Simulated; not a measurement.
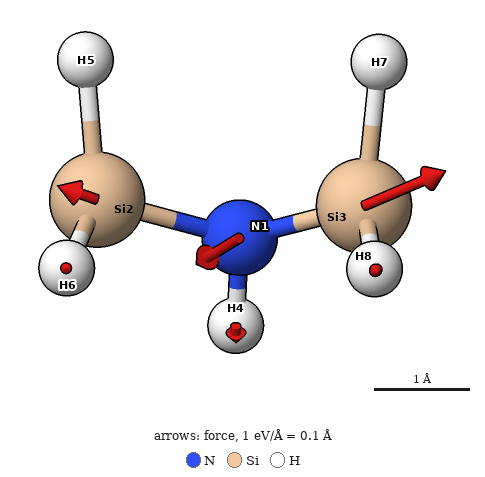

Starting geometry of Si₂NH₅ with the computed forces as red arrows. The picture is a ball-and-stick view, seen at a tilt.

The run was meant to prepare an end point of a later path (inversion) calculation, from a guessed geometry; whether the relaxed structure still is that end point isn't judged here.

All numbers below come from RKS BLYP-D4/def2-SVP. Settings: no spin polarisation; force threshold 0.015 eV/Å; at most 40 steps.

Q: Is this structure relaxed? If not, where do the atoms go?

A: It isn't relaxed: the largest force vector, on Si3, is 10.83 eV/Å. The final displacements have little in common with the starting forces (cosine between the two patterns 0.21). After 20 accepted moves (21 points after the start) the energy has fallen by 202.6 kJ/mol. Largest force component: 6.9 eV/Å at the start, 0.014 eV/Å at the end. The line search rejected the trial step at point 13 of the run, counted from 0. The largest move after the best rigid fit is that of H6, 0.81 Å. By element the largest moves are H 0.81 Å, N 0.25 Å, Si 0.21 Å. Some distances before and after: N1–Si3 1.517 → 1.737 Å, N1–Si2 1.638 → 1.797 Å, Si2–H6 1.485 → 1.527 Å, Si3–H7 1.540 → 1.499 Å. Bond angles that change, for instance: Si2–N1–Si3 126.3° → 105.0°, Si2–N1–H4 107.1° → 124.1°, Si3–N1–H4 113.2° → 124.8°. Among other motions, groups turn about N1–Si2 by about 35°.

The BLYP-D4/def2-SVP relaxation behind this (8 atoms in its input) took 64 s of wall time on one thread of Intel Xeon Platinum 8375C (Ice Lake). Command: `dft run input.yaml --threads 1 --pin off --max-ram 2048MiB --backend cpu --events-out ev --progress --plain --runs-dir out`. The host was shared with other jobs. The program was a development build.
